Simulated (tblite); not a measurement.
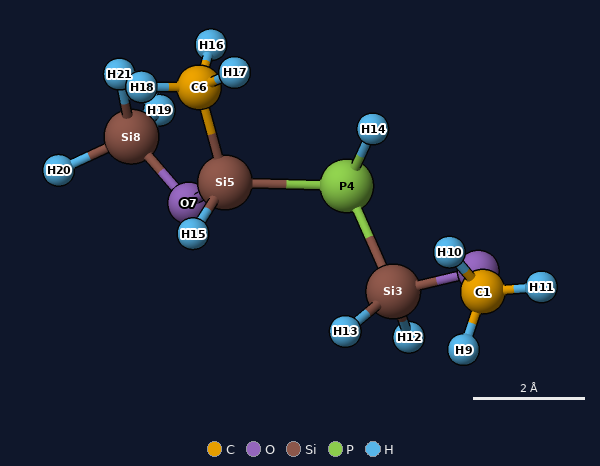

Figure 1. The input geometry (ball-and-stick view, seen at a tilt; atoms are numbered from 1 in the order of the input). Bond lengths as drawn: C–H 1.10 to 1.13 Å, C–O 1.40 Å, C–Si 1.87 Å, H–P 1.46 Å, H–Si 1.46 to 1.48 Å, O–Si 1.70 to 1.72 Å and P–Si 2.20 Å.

## Run report: C2H13O2PSi3, geometry relaxation (part 1 of 3)

System: C2H13O2PSi3.
Method: GFN2-xTB geometry optimisation, gas phase (tblite 0.8.0).

It belongs to a series of runs on one base structure; here: constitutional isomer.

## Input
```
{"job": {"kind": "relax", "xc": "GFN2-xTB", "basis": "xTB"}, "charge": 0, "multiplicity": 1}
C      4.443400     0.404400     0.349600
O      3.601600     0.807600    -0.694400
Si     2.300600    -0.289100    -0.935000
P      0.450000     0.869200    -0.649300
Si    -1.232600    -0.337300     0.108800
C     -2.140400     0.736000     1.347200
O     -2.245700    -0.844300    -1.171600
Si    -3.869300    -0.385100    -0.978000
H      4.713400    -0.660700     0.194000
H      3.921300     0.576600     1.321400
H      5.340600     1.042800     0.307500
H      2.366600    -0.673700    -2.363300
H      2.392400    -1.473900    -0.091200
H      0.738400     1.873900     0.371400
H     -0.803100    -1.529200     0.840000
H     -2.676900     1.570700     0.870900
H     -1.379500     1.222800     2.023100
H     -2.771600     0.112800     2.003000
H     -4.295000     0.435400    -2.131000
H     -4.698300    -1.601900    -0.992300
H     -4.164800     0.314700     0.268900
```

The first line tells a small driver script what to run in tblite; the rest is the geometry in Å.

Hardware: 1 CPU thread, shared host.

Launched with:
```bash
OMP_NUM_THREADS=1 python <driver script> task.json out
```

## Output
```
step      E/eV     max force
  0    -730.70092    2.454
  1    -731.01838    1.743
  2    -731.23957    1.297
  3    -731.34608    1.021
  4    -731.56309    0.620
  5    -731.61996    0.680
  6    -731.68543    0.579
  7    -731.72399    0.411
  8    -731.76689    0.438
  9    -731.80162    0.443
 10    -731.83584    0.395
 11    -731.86425    0.345
 12    -731.88566    0.328
 13    -731.89899    0.300
 14    -731.91017    0.342
 15    -731.92310    0.303
 16    -731.93786    0.320
 17    -731.95179    0.311
 18    -731.96179    0.209
 19    -731.96854    0.209
 20    -731.97529    0.182
 21    -731.98407    0.225
 22    -731.99327    0.202
 23    -732.00053    0.154
 24    -732.00592    0.174
 25    -732.01109    0.165
 26    -732.01611    0.165
 27    -732.02074    0.188
 28    -732.02535    0.174
 29    -732.03041    0.209
 30    -732.03573    0.215
 31    -732.04109    0.176
 32    -732.04724    0.193
 33    -732.05470    0.200
 34    -732.06228    0.203
 35    -732.06867    0.219
 36    -732.07376    0.156
 37    -732.07798    0.128
 38    -732.08151    0.135
 39    -732.08302    0.200
 40    -732.08748    0.143
 41    -732.09075    0.103
 42    -732.09483    0.115
 43    -732.09780    0.103
 44    -732.10107    0.118
 45    -732.10427    0.101
 46    -732.10697    0.100
 47    -732.10888    0.087
 48    -732.11089    0.106
 49    -732.11293    0.114
 50    -732.11487    0.097
 51    -732.11633    0.082
 52    -732.11747    0.066
 53    -732.11845    0.072
 54    -732.11942    0.098
 55    -732.12036    0.076
 56    -732.12115    0.053
 57    -732.12169    0.054
 58    -732.12222    0.054
 59    -732.12279    0.051
 60    -732.12333    0.062
 61    -732.12384    0.052
 62    -732.12437    0.050
 63    -732.12496    0.055
 64    -732.12556    0.045
 65    -732.12607    0.050
 66    -732.12652    0.044
 67    -732.12701    0.048
 68    -732.12753    0.049
 69    -732.12798    0.044
 70    -732.12830    0.034
 71    -732.12853    0.031
 72    -732.12872    0.027
 73    -732.12891    0.026
 74    -732.12907    0.028
 75    -732.12918    0.025
 76    -732.12926    0.020
 77    -732.12932    0.017
 78    -732.12940    0.019
 79    -732.12951    0.031
 80    -732.12965    0.034
 81    -732.12976    0.024
 82    -732.12986    0.022
 83    -732.12999    0.028
 84    -732.13020    0.042
 85    -732.13056    0.056
 86    -732.13105    0.055
 87    -732.13158    0.061
 88    -732.13209    0.055
 89    -732.13263    0.061
 90    -732.13324    0.069
 91    -732.13374    0.052
 92    -732.13404    0.038
 93    -732.13426    0.035
 94    -732.13449    0.053
 95    -732.13480    0.060
 96    -732.13524    0.037
 97    -732.13557    0.042
 98    -732.13593    0.042
 99    -732.13645    0.063
100    -732.13700    0.067
101    -732.13739    0.054
102    -732.13774    0.047
103    -732.13817    0.045
104    -732.13856    0.059
105    -732.13906    0.061
106    -732.13955    0.044
107    -732.14001    0.054
108    -732.14049    0.058
109    -732.14108    0.051
110    -732.14178    0.053
111    -732.14276    0.097
112    -732.14324    0.098
113    -732.14510    0.077
114    -732.14709    0.089
115    -732.14891    0.105
116    -732.14968    0.090
117    -732.15039    0.055
118    -732.15120    0.048
119    -732.15165    0.050
120    -732.15253    0.070
121    -732.15366    0.082
122    -732.15506    0.082
123    -732.15625    0.064
124    -732.15708    0.072
125    -732.15771    0.068
126    -732.15826    0.061
127    -732.15883    0.055
128    -732.15923    0.044
129    -732.15977    0.045
130    -732.16050    0.065
131    -732.16144    0.093
132    -732.16246    0.098
133    -732.16347    0.083
134    -732.16449    0.084
135    -732.16564    0.074
136    -732.16694    0.097
137    -732.16829    0.074
138    -732.16885    0.153
139    -732.17053    0.078
140    -732.17161    0.072
141    -732.17332    0.101
142    -732.17454    0.101
143    -732.17642    0.118
144    -732.17855    0.126
145    -732.17998    0.112
146    -732.18168    0.099
147    -732.18343    0.193
148    -732.18546    0.086
149    -732.18715    0.079
150    -732.18892    0.106
151    -732.18990    0.102
152    -732.19105    0.097
153    -732.19315    0.107
154    -732.19529    0.127
155    -732.19760    0.147
156    -732.19994    0.139
157    -732.20079    0.278
158    -732.20465    0.161
159    -732.20730    0.106
160    -732.21075    0.101
161    -732.21403    0.149
162    -732.21680    0.146
163    -732.22081    0.126
164    -732.22744    0.148
165    -732.23040    0.135
166    -732.23352    0.140
167    -732.23764    0.175
168    -732.23974    0.159
169    -732.24364    0.159
170    -732.24789    0.156
171    -732.25087    0.126
172    -732.25256    0.137
173    -732.25423    0.105
174    -732.25609    0.082
175    -732.25795    0.093
176    -732.26003    0.118
177    -732.26214    0.116
178    -732.26455    0.132
179    -732.26700    0.164
180    -732.26862    0.099
181    -732.26973    0.066
182    -732.27037    0.066
183    -732.27109    0.073
184    -732.27197    0.078
185    -732.27264    0.066
186    -732.27329    0.046
187    -732.27377    0.039
188    -732.27404    0.041
189    -732.27430    0.031
190    -732.27461    0.034
191    -732.27492    0.034
192    -732.27514    0.025
193    -732.27526    0.028
194    -732.27535    0.024
195    -732.27546    0.026
196    -732.27565    0.039
197    -732.27591    0.045
198    -732.27621    0.048
199    -732.27651    0.048
200    -732.27682    0.043
201    -732.27717    0.051
202    -732.27753    0.046
203    -732.27783    0.041
204    -732.27808    0.042
205    -732.27835    0.041
206    -732.27867    0.050
207    -732.27898    0.036
208    -732.27918    0.025
209    -732.27931    0.025
210    -732.27943    0.025
211    -732.27954    0.022
212    -732.27962    0.017
213    -732.27971    0.019
214    -732.27981    0.023
215    -732.27995    0.029
216    -732.28009    0.028
217    -732.28021    0.021
218    -732.28027    0.024
219    -732.28032    0.021
220    -732.28036    0.021
221    -732.28042    0.015
222    -732.28047    0.018
223    -732.28052    0.016
224    -732.28057    0.016
225    -732.28062    0.013
226    -732.28065    0.012
227    -732.28068    0.010
```

## Trajectory as extended XYZ (Å, eV, eV/Å), 23 of the 228 frames kept, from step=0 to step=227
```
21
Properties=species:S:1:pos:R:3:forces:R:3 step=0 energy=-730.70092
C     4.4434    0.4044    0.3496    0.2610   0.2940   0.1810
O     3.6016    0.8076   -0.6944   -1.5620  -1.6710  -0.0300
Si    2.3006   -0.2891   -0.9350    0.7540   1.2230  -0.5340
P     0.4500    0.8692   -0.6493    0.0920   1.5520  -0.2350
Si   -1.2326   -0.3373    0.1088   -0.1170  -0.7350  -0.9100
C    -2.1404    0.7360    1.3472    0.8020   0.9080   1.3140
O    -2.2457   -0.8443   -1.1716   -0.5910   1.3220   1.9810
Si   -3.8693   -0.3851   -0.9780    0.0710  -0.6770  -1.0610
H     4.7134   -0.6607    0.1940    0.0910   0.6420   0.5110
H     3.9213    0.5766    1.3214    0.5460  -0.3570  -0.4790
H     5.3406    1.0428    0.3075   -0.2210  -0.2930   0.0730
H     2.3666   -0.6737   -2.3633    0.0530   0.0940   0.3730
H     2.3924   -1.4739   -0.0912    0.1520  -0.1210   0.1220
H     0.7384    1.8739    0.3714   -0.2700  -1.2660  -0.6020
H    -0.8031   -1.5292    0.8400   -0.1240  -0.2940  -0.1300
H    -2.6769    1.5707    0.8709    0.1270  -0.4880   0.4390
H    -1.3795    1.2228    2.0231   -0.6930  -0.4730  -0.5430
H    -2.7716    0.1128    2.0030    0.0710   0.6180  -0.4100
H    -4.2950    0.4354   -2.1310    0.4060  -0.1070   0.2350
H    -4.6983   -1.6019   -0.9923    0.3700   0.0070   0.0350
H    -4.1648    0.3147    0.2689   -0.2180  -0.1790  -0.3290
21
Properties=species:S:1:pos:R:3:forces:R:3 step=10 energy=-731.83584
C     4.4553    0.3932    0.3750   -0.0110   0.0990  -0.0640
O     3.5084    0.6680   -0.6195   -0.1210  -0.0380   0.0150
Si    2.2150   -0.2441   -0.9959   -0.1380  -0.2590   0.1100
P     0.3562    1.0158   -0.8588    0.1280  -0.3130  -0.0120
Si   -1.1736   -0.2786    0.1477    0.0250  -0.0080  -0.0560
C    -2.0245    0.8010    1.4663    0.0980  -0.1400  -0.1400
O    -2.3385   -0.6636   -0.9330   -0.1360   0.0660   0.0760
Si   -3.9493   -0.4253   -1.0423   -0.1730   0.0590   0.0370
H     4.8285   -0.6361    0.3089   -0.1040   0.1690   0.0120
H     4.0181    0.5628    1.3637    0.1010  -0.0670  -0.0220
H     5.2784    1.0873    0.2204    0.1230   0.0170   0.0610
H     2.3727   -0.6716   -2.3837    0.0250   0.0140  -0.0250
H     2.3236   -1.4299   -0.1069   -0.2420   0.1260  -0.1430
H     0.7058    1.5893    0.3421    0.0820   0.1500   0.1290
H    -0.8012   -1.5865    0.7110    0.0730   0.0700  -0.0620
H    -2.5771    1.5718    0.9293    0.0500   0.0300   0.2630
H    -1.3411    1.2755    2.1620   -0.0380  -0.0220   0.0090
H    -2.7304    0.1838    2.0191    0.0420   0.2120   0.0570
H    -4.1610    0.4273   -2.2265    0.0660  -0.2570   0.1920
H    -4.5891   -1.7566   -1.0594    0.2370   0.2680  -0.0960
H    -4.3851    0.2882    0.1802   -0.0880  -0.1780  -0.3420
21
Properties=species:S:1:pos:R:3:forces:R:3 step=21 energy=-731.98407
C     4.4487    0.4237    0.3724   -0.0080   0.0010  -0.0040
O     3.4103    0.6288   -0.5310   -0.1840   0.0590  -0.1160
Si    2.1807   -0.3205   -0.9947   -0.1930   0.0280  -0.0040
P     0.3742    0.9954   -0.8695   -0.0770  -0.1010   0.0930
Si   -1.1730   -0.2427    0.1918    0.0740  -0.0220  -0.2000
C    -1.9566    0.8339    1.5476    0.0770  -0.0190   0.0260
O    -2.3953   -0.5800   -0.8290    0.0100   0.0060   0.0110
Si   -3.9926   -0.4368   -1.0866    0.0650  -0.0390  -0.0260
H     4.8421   -0.5858    0.2896    0.0880  -0.1530   0.0340
H     4.0936    0.5920    1.3877   -0.0070  -0.0290   0.1640
H     5.2426    1.1359    0.1602    0.0660   0.0880  -0.0910
H     2.4050   -0.6872   -2.3952    0.0320  -0.0350   0.0810
H     2.0803   -1.5173   -0.1437    0.0680  -0.0030  -0.0540
H     0.7674    1.5783    0.3196    0.0370   0.0950  -0.0080
H    -0.7251   -1.5800    0.6283   -0.0690   0.1460   0.0480
H    -2.4811    1.6616    1.0744    0.0580   0.0220   0.0500
H    -1.2257    1.2437    2.2365   -0.0340  -0.0050   0.0490
H    -2.6900    0.2650    2.1098    0.0200   0.0050   0.0750
H    -4.1093    0.3394   -2.3131   -0.0280   0.0190  -0.0490
H    -4.4549   -1.8159   -1.1925   -0.0360  -0.0300  -0.0240
H    -4.6503    0.2402    0.0370    0.0410  -0.0340  -0.0550
21
Properties=species:S:1:pos:R:3:forces:R:3 step=31 energy=-732.04109
C     4.4145    0.4313    0.3593    0.0180  -0.0430   0.0200
O     3.2543    0.6101   -0.3922   -0.0060   0.0100   0.1020
Si    2.1026   -0.3692   -0.9682   -0.0440   0.0810  -0.0390
P     0.3592    1.0321   -0.8773   -0.0520  -0.1170   0.0640
Si   -1.1960   -0.1767    0.2093    0.1020  -0.0020  -0.0710
C    -1.8678    0.8627    1.6565   -0.0160  -0.0140  -0.0650
O    -2.4192   -0.5267   -0.8124    0.0050   0.1000   0.1310
Si   -4.0010   -0.4882   -1.1968    0.1580  -0.0120   0.0250
H     4.8391   -0.5661    0.2497   -0.0300  -0.0940  -0.1390
H     4.1905    0.5828    1.4182    0.0040   0.0740   0.0190
H     5.1517    1.1681    0.0368   -0.0050   0.0170   0.0040
H     2.4302   -0.7455   -2.3500   -0.0450   0.0370   0.0570
H     1.9815   -1.6145   -0.1974    0.0180   0.0220   0.0540
H     0.8049    1.6786    0.2717   -0.0890  -0.0950  -0.1180
H    -0.7419   -1.5000    0.6711   -0.0630   0.0340  -0.0160
H    -2.3433    1.7510    1.2488   -0.0430   0.0420   0.0830
H    -1.0965    1.1886    2.3489    0.0050  -0.0600  -0.0710
H    -2.6128    0.3089    2.2204   -0.0120   0.0340  -0.0080
H    -4.0952    0.2780   -2.4335    0.0230  -0.0040  -0.0390
H    -4.3911   -1.8890   -1.3320    0.0220  -0.0060  -0.0190
H    -4.7725    0.1554   -0.1316    0.0480  -0.0020   0.0250
21
Properties=species:S:1:pos:R:3:forces:R:3 step=41 energy=-732.09075
C     4.3768    0.4233    0.3468    0.0690  -0.0590  -0.0200
O     3.0987    0.5967   -0.1782   -0.0540   0.0340   0.0000
Si    2.0470   -0.3838   -0.9176   -0.0520  -0.0060  -0.0150
P     0.3096    1.0059   -0.9339   -0.0020   0.0360   0.0170
Si   -1.2141   -0.1141    0.2486    0.0230  -0.0580  -0.0600
C    -1.7967    0.9052    1.7448   -0.0090  -0.0730  -0.0240
O    -2.4439   -0.4247   -0.7630    0.0310  -0.0120   0.0220
Si   -3.9718   -0.5238   -1.2875   -0.0120  -0.0050  -0.0630
H     4.7811   -0.5664    0.1367   -0.0290  -0.0630  -0.0320
H     4.3358    0.5685    1.4277    0.0090  -0.0140   0.0470
H     5.0414    1.1731   -0.0817    0.0380   0.0560  -0.0570
H     2.4193   -0.7482   -2.2904    0.0650   0.0750   0.0260
H     1.9088   -1.6523   -0.1932   -0.0060  -0.0260   0.0790
H     0.7621    1.7138    0.1643   -0.0440   0.0390  -0.0430
H    -0.7926   -1.4457    0.7077   -0.0180  -0.0240   0.0050
H    -2.2259    1.8586    1.4515   -0.0070  -0.0100  -0.0370
H    -0.9679    1.1073    2.4140    0.0250   0.0240   0.0490
H    -2.5475    0.3526    2.3010   -0.0440   0.0480   0.0300
H    -4.0252    0.1987   -2.5533    0.0270   0.0500  -0.0080
H    -4.2668   -1.9423   -1.4715    0.0400  -0.0410   0.0410
H    -4.8373    0.0694   -0.2734   -0.0500   0.0300   0.0440
```

Timing: the GFN2-xTB geometry optimisation behind this (21 atoms in its input) needed 2.4 s on one thread of Arm Neoverse V2, with a peak memory of 0.18 GiB. The machine was shared with other jobs.
